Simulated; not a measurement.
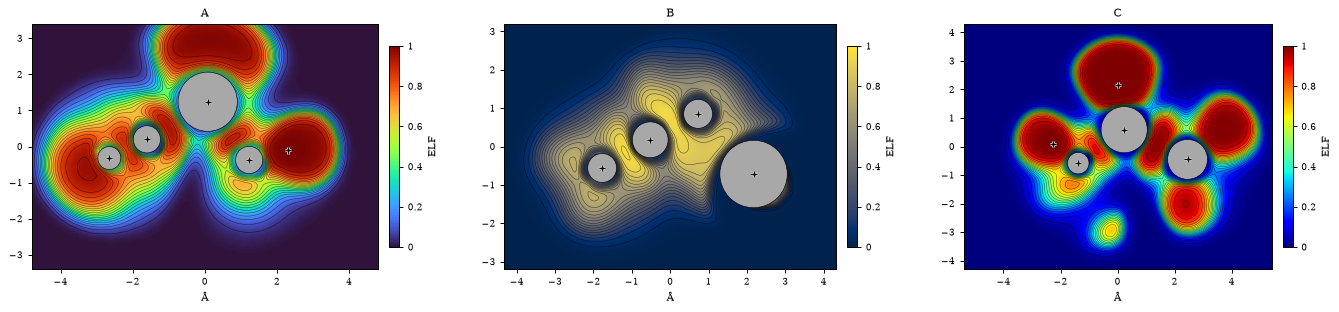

The ELF of 3 systems, each on a plane through atoms (crosses mark nuclei in the plane; grey discs cover the cores).

Level of theory: isolated molecule in a Gaussian basis; Kohn-Sham density functional theory, functional PBE0.

System 1: CH8AlBSi, the plane of atoms C1, Al2 and Si4. Geometry: B3LYP-D3(BJ)/def2-SVP.

```xyz
12

C     0.7377    2.7321    0.6731
Al   -1.1576    3.2372    0.3182
B     1.3392    2.5784   -0.7124
Si   -2.5206    1.7778   -1.1079
H     1.1325    1.5809   -1.3669
H     0.5314    1.7789    1.1999
H     1.9489    3.4856   -1.2324
H     1.1485    3.4992    1.3453
H    -1.7226    4.5381    1.0299
H    -2.2858    2.1234   -2.5468
H    -3.9891    1.8993   -0.8509
H    -2.1380    0.3423   -0.9294
```

System 2: C2H3GeN, the plane of atoms C1, Ge3 and C2. Geometry: PBE0-D3(BJ)/def2-SVP.

```xyz
7

C     1.9355   -0.1743   -0.4876
C    -0.7423   -0.0759    0.6030
Ge    1.0651    0.5242    1.1513
N     2.5384   -0.5464   -1.4113
H    -0.7405   -1.1683    0.4463
H    -1.0103    0.3782   -0.3663
H    -1.5002    0.1860    1.3544
```

System 3: C2H4BLi (charge +1, doublet), the plane of atoms B3, C1 and Li4. Geometry: B3LYP-D3(BJ)/6-311G**.

| atom | x (Å) | y (Å) | z (Å) |
| --- | --- | --- | --- |
| C | 0.5919 | 1.7776 | -1.2344 |
| C | -0.9711 | -0.6280 | -1.3518 |
| B | -0.1647 | 0.5803 | -1.3098 |
| Li | -0.4849 | 2.9944 | 0.1469 |
| H | 1.5202 | 1.7670 | -0.6582 |
| H | 0.6024 | 2.4725 | -2.0760 |
| H | -0.5659 | -1.5988 | -1.0784 |
| H | -2.0045 | -0.6355 | -1.6873 |

Question: Match each panel to its system.

Answer: Panel A is system 2, C2H3GeN: the plane holds C, Ge, N and H. C–N (1.16 Å): the ELF peaks at about 0.85 between the atoms; a multiple bond. Panel B is system 3, C2H4BLi: the plane holds C, B and Li. C–B (1.42 Å): the ELF peaks at about 0.95 between the atoms, as expected for a covalent bond. Panel C is system 1, CH8AlBSi: the plane holds C, Al, Si and H. C–Al (1.99 Å): the ELF peaks at about 0.90 between the atoms; a shared but strongly polarised pair.

Run times: 3 timed runs behind this (inputs of 7 to 12 atoms) needed 3.9 to 8.7 s of wall time each, on 2 threads of Arm Neoverse V1 or Arm Neoverse V2. Launch command: `dft run input.yaml --threads 2 --pin off --max-ram 4350MiB --events-out events.jsonl --progress --plain --runs-dir runs`. The hosts were shared, and the program was a development build.
